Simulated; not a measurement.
**SnBr$_{2}$: single-point calculation**

System: SnBr$_{2}$.
Method: RKS SPW92/ANO-RCC-VTZP.

The geometry comes from this level: r2SCAN-D4/def2-TZVP.

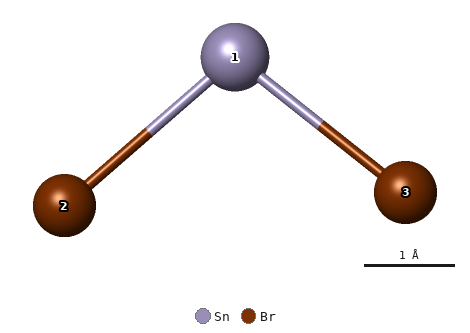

*The input geometry (ball-and-stick view, seen at a tilt; atoms are numbered from 1 in the order of the input). Sticks mark near contacts.*

Input
```yaml
crystal:
  periodic: [false, false, false]
  atoms:
    - {symbol: Sn, position_ang: [-0.492666, 0.444567, 0.864141]}
    - {symbol: Br, position_ang: [0.278448, -1.923464, 0.461428]}
    - {symbol: Br, position_ang: [0.214219, 1.478887, -1.325570]}
basis:
  gaussian: {orbitals: ANO-RCC-VTZP, point_charges: [{charge: 2.00, position_ang: [4.815, -0.860, -0.269]}]}
hamiltonian: {xc: {name: SPW92}}
scf: {max_iter: 3}
output: {forces: true}
```

Machine: 4 threads of Arm Neoverse V2, 23 GiB of memory available, shared host.

Run as:
```bash
dft run in.yaml --threads 4 --pin off --events-out ev --progress --plain --max-ram 3916MiB
```

What the program printed
```
Error: invalid value for `basis.gaussian`: such a run doesn't read scf.max_iter; remove what it names
```

What the run reported

| quantity | value |
| --- | --- |
| outcome | refused by the program |

What went wrong

A setting was made wrong on purpose: key. The program refused the input: “invalid value for `basis.gaussian`: such a run doesn't read scf.max_iter; remove what it names”

The run behind this (3 atoms in its input) lasted 0.05 s of wall time on 4 threads of Arm Neoverse V2. The machine was shared, so the time is rough. The program was a development build.
